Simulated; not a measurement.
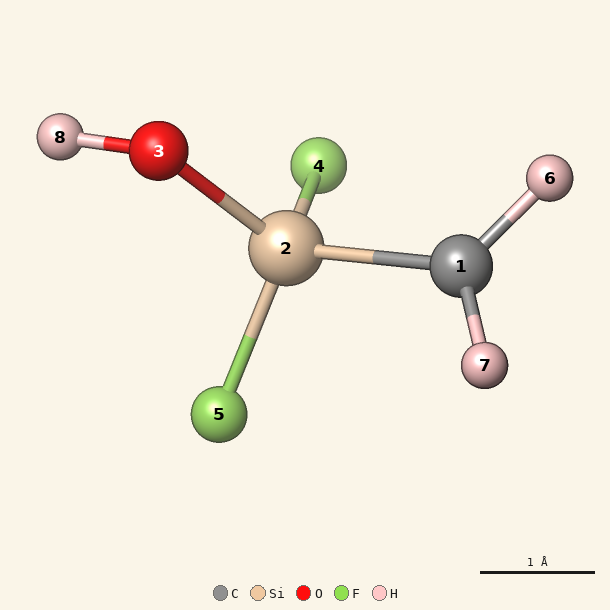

Orthographic view. Atoms fade into the background with distance from the viewer. State: neutral, doublet. The computed structure is the end point of a PBE-D4/def2-SVP optimisation. No frequency run is at hand to confirm it as a minimum.

Write a Z-matrix (Å, degrees) in the order of the atom numbers, with these reference atoms: 2 to 1; 3 to 2, 1; 4 to 2, 3, 1; 5 to 2, 4, 3; 6 to 1, 2, 5; 7 to 1, 6, 2; 8 to 3, 2, 5.

```
C  
Si   1   1.831
O    2   1.653   1   110.5
F    2   1.630   3   109.7   1  -122.4
F    2   1.630   4   105.3   3   118.1
H    1   1.102   2   122.3   5   153.0
H    1   1.102   6   115.6   2  -179.6
H    3   0.973   2   116.9   5   -56.4
```

Cost: the calculation behind this (8 atoms in its input) took 8 s on 4 threads of Arm Neoverse V2. The host was shared, so the time is rough. The program was a development build.
